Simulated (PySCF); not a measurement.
## Electronic structure of C$_{4}$H$_{10}$O$_{2}$ in real space

```yaml
atoms:
  - { symbol: C, position_ang: [-1.6862, -0.3399, 0.4369] }
  - { symbol: C, position_ang: [-0.5881, -0.5407, -0.6051] }
  - { symbol: O, position_ang: [-1.0930, -0.3805, -1.9156] }
  - { symbol: C, position_ang: [0.6075, 0.3986, -0.3756] }
  - { symbol: C, position_ang: [1.4325, 0.0348, 0.8599] }
  - { symbol: O, position_ang: [1.9058, -1.2889, 0.8389] }
  - { symbol: H, position_ang: [-2.5469, -0.9526, 0.1794] }
  - { symbol: H, position_ang: [-1.3354, -0.6340, 1.4208] }
  - { symbol: H, position_ang: [-1.9967, 0.7041, 0.4692] }
  - { symbol: H, position_ang: [-0.2372, -1.5775, -0.5687] }
  - { symbol: H, position_ang: [-1.4903, 0.4957, -1.9829] }
  - { symbol: H, position_ang: [0.2567, 1.4287, -0.2744] }
  - { symbol: H, position_ang: [1.2472, 0.3453, -1.2620] }
  - { symbol: H, position_ang: [2.2724, 0.7410, 0.9487] }
  - { symbol: H, position_ang: [0.8273, 0.1118, 1.7652] }
  - { symbol: H, position_ang: [2.3942, -1.4288, 0.0195] }
```

Geometry: GFN2-xTB.

The calculation used PySCF 2.14.0, KT2/pcSseg-1, SCF density, gas phase, non-relativistic.

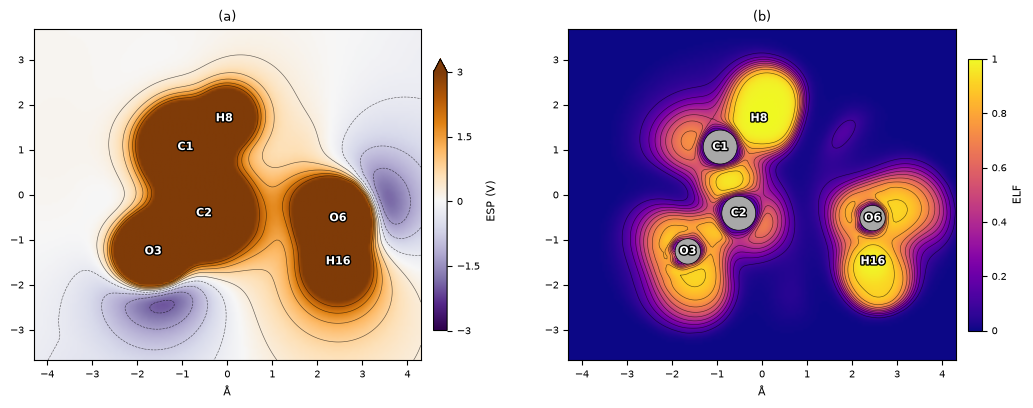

Figure 1. (a) molecular electrostatic potential; (b) ELF on the plane of atoms C1, C2 and O3. Grey discs cover the atomic cores in the ELF map.

> Describe what can be read from this map.

The section cuts through C, O and H sites.
C–O (1.41 Å): the ELF peaks at about 0.85 between the atoms: a polar covalent bond.
C–C (1.53 Å): the ELF peaks at about 0.95 between the atoms; localised, covalent bonding.
O–H (0.96 Å): the ELF climbs to about 1 towards the hydrogen, as it does in any bond to H (a covalent bond by its length).
C–H (1.09 Å): the ELF climbs to about 1 towards the hydrogen (an ordinary covalent bond to hydrogen).
The ELF also peaks beside O3 and O6, away from the bonds: lone-pair regions.
Outside the dense part of the molecule the potential is most negative (−2.0 V) near O3.

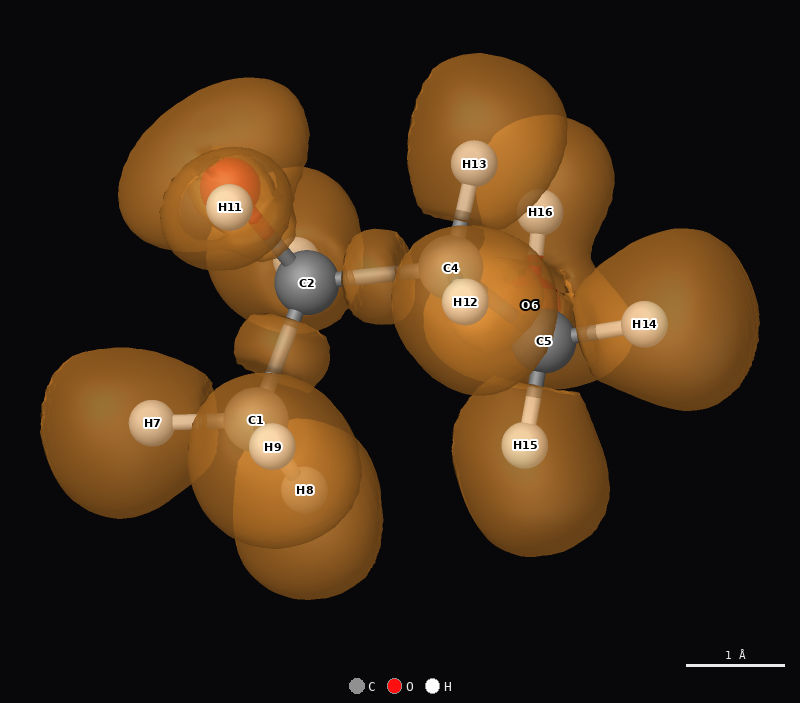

Figure 2. Isosurface of the electron localisation function at 0.75 (orange), seen at a tilt. Core shells and regions of very low density are left out.

> Describe the localisation domains.

The surface consists of three regions between bonded C–C atoms (shared pairs), eight regions around hydrogen nuclei and two joined regions spread over several atoms (H, O), in which their bonds and any lone pairs are merged.

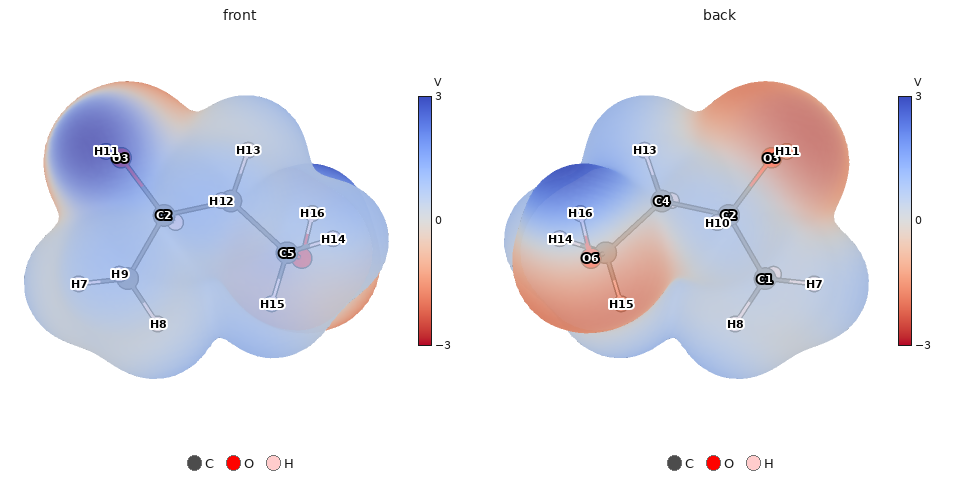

Figure 3. The molecular electrostatic potential painted on the density surface at 0.004 e/bohr³, seen from the front and from behind; the colour scale runs from red (negative) to blue (positive).

> Describe the electrostatic potential map.

The most negative region (about −1.8 V) lies over O3, the most positive (about +2.7 V) over H11 and H16. O3 is the likeliest acceptor of a hydrogen bond.

Run time: the KT2/pcSseg-1 NMR shielding run behind this (16 atoms in its input) took 26 s (wall time) on one thread of AMD EPYC 7B13, with a peak memory of 0.63 GiB. The host was shared with other jobs.
